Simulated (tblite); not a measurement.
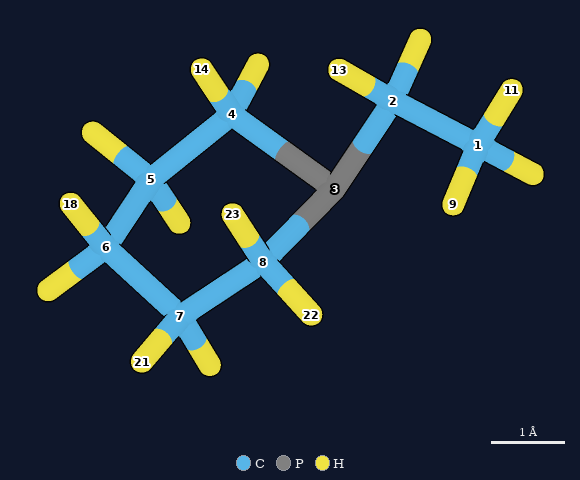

C$_{7}$H$_{15}$P, before the relaxation. A stick model, seen at a tilt.

All numbers below come from GFN2-xTB geometry optimisation, gas phase in tblite 0.8.0.

```xyz
23

C     3.1989   -0.7150   -0.1505
C     2.1629    0.3411    0.2451
P     0.6703    0.2858   -0.8044
C    -0.3860    1.5560    0.0422
C    -1.8583    1.3683   -0.3128
C    -2.4267    0.0147    0.1205
C    -1.6817   -1.1751   -0.4966
C    -0.1897   -1.1995   -0.1323
H     2.7991   -1.7303   -0.0368
H     3.5019   -0.5862   -1.1865
H     4.0778   -0.6328    0.4807
H     2.6197    1.3258    0.1683
H     1.8942    0.1994    1.3176
H    -0.2641    1.4654    1.1346
H    -0.0511    2.5577   -0.2376
H    -2.4435    2.1668    0.1707
H    -1.9950    1.4904   -1.3995
H    -2.3839   -0.0617    1.2172
H    -3.4805   -0.0350   -0.1527
H    -1.8094   -1.1651   -1.5763
H    -2.1515   -2.0963   -0.1264
H     0.2670   -2.0996   -0.5562
H    -0.0747   -1.2475    0.9646
```

Where does the relaxation end?

Answer. After 29 geometry steps the energy has fallen by 0.069 eV. H17 moves most after the best rigid fit: 0.074 Å. Largest moves by element: H 0.074 Å, P 0.048 Å, C 0.032 Å. Near-neighbour distances that change, for instance: C2–P3 1.825 → 1.865 Å, C2–H13 1.115 → 1.094 Å, P3–C8 1.843 → 1.861 Å, C7–C8 1.536 → 1.525 Å. Bond angles that change, for instance: P3–C2–H12 109.3° → 106.8°, C2–P3–C4 100.5° → 98.1°. The run took 0.24 s on 1 thread of Arm Neoverse V1 (shared host).

The structure at the end:

```xyz
23

C     3.1861   -0.7087   -0.1435
C     2.1551    0.3377    0.2569
P     0.6554    0.2853   -0.8497
C    -0.3849    1.5313    0.0598
C    -1.8512    1.3591   -0.3229
C    -2.4068    0.0167    0.1455
C    -1.6840   -1.1650   -0.4957
C    -0.2047   -1.1980   -0.1252
H     2.7790   -1.7113   -0.0310
H     3.4780   -0.5749   -1.1830
H     4.0763   -0.6285    0.4780
H     2.5856    1.3386    0.1587
H     1.8527    0.1990    1.2992
H    -0.2574    1.4090    1.1401
H    -0.0394    2.5317   -0.2147
H    -2.4405    2.1661    0.1216
H    -1.9517    1.4317   -1.4092
H    -2.3150   -0.0516    1.2329
H    -3.4695   -0.0366   -0.1019
H    -1.7814   -1.1014   -1.5829
H    -2.1609   -2.0945   -0.1720
H     0.2586   -2.1010   -0.5311
H    -0.0845   -1.2078    0.9631
```

After the run, drawn alike:

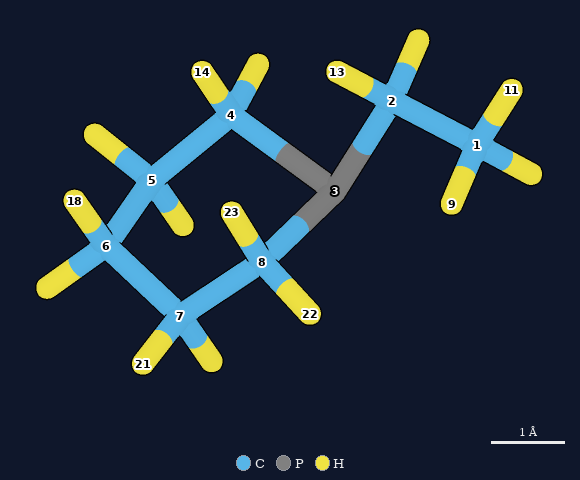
